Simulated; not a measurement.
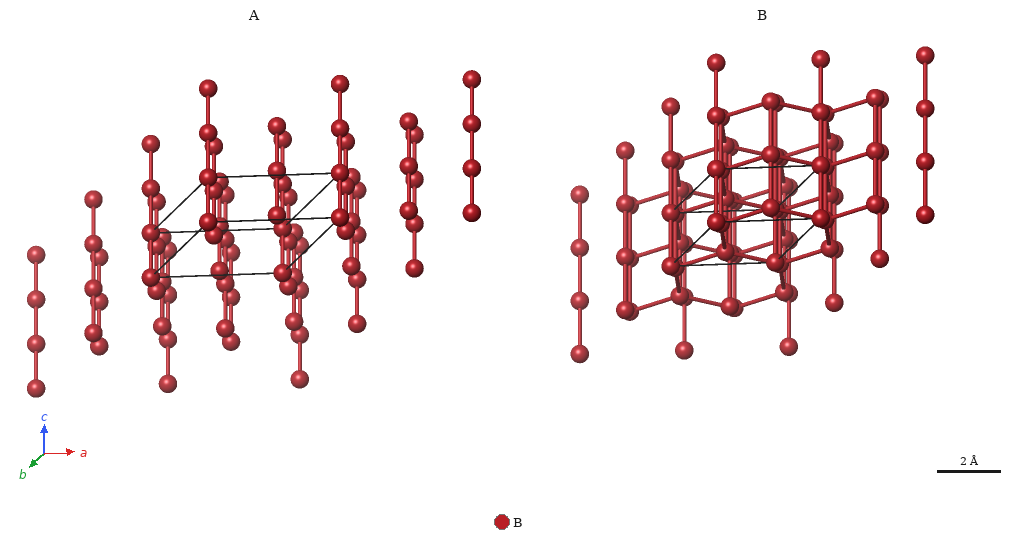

Two geometries of a crystal of B (built on the omega_191 type), drawn at one scale. One is the start of a relaxation, the other its converged end. Style: ball-and-stick. Shown: the cell of the calculation, repeated 2 × 3 × 3 with one cell outlined, from a free direction.

Method: DFT PBEsol, scalar-relativistic, plane waves, PAW. (plane-wave cutoff 420 eV; k-point mesh 18 × 18 × 24; occupations gaussian; smearing width 0.1 eV; no spin polarisation; cell and atoms relaxed; force threshold 0.01 eV/Å; at most 80 steps)

Which geometry has the lower energy?

Answer. Structure A is the relaxed one. Case: omega type (P6/mmm, No. 191). The atoms keep their places relative to the cell (all moves are under 0.005 Å). The volume changes by +33.4 %, with a = b 3.336 → 4.207 Å (+26.1 %), c 1.909 → 1.600 Å (−16.2 %). Some distances before and after: B–B 1.926 → 2.429 Å, B–B 2.149 → 2.557 Å, B–B 1.909 → 1.600 Å. The space group stays P6/mmm (No. 191). Over 12 accepted moves (14 points after the start) the energy falls by 1.225 eV per cell of the calculation. All forces vanish by symmetry, so only the cell relaxes. The pressure goes from −0.04 to −0.02 GPa. The SCF was repeated twice at an unchanged geometry on a basis and grid sized afresh for the cell, which shifted the energy by 85.0 meV per cell of the calculation at most.

Timing: the PBEsol cell relaxation behind this (3 atoms in its input) needed 73 s (wall time) on one thread (processor not recorded). The program was a development build.
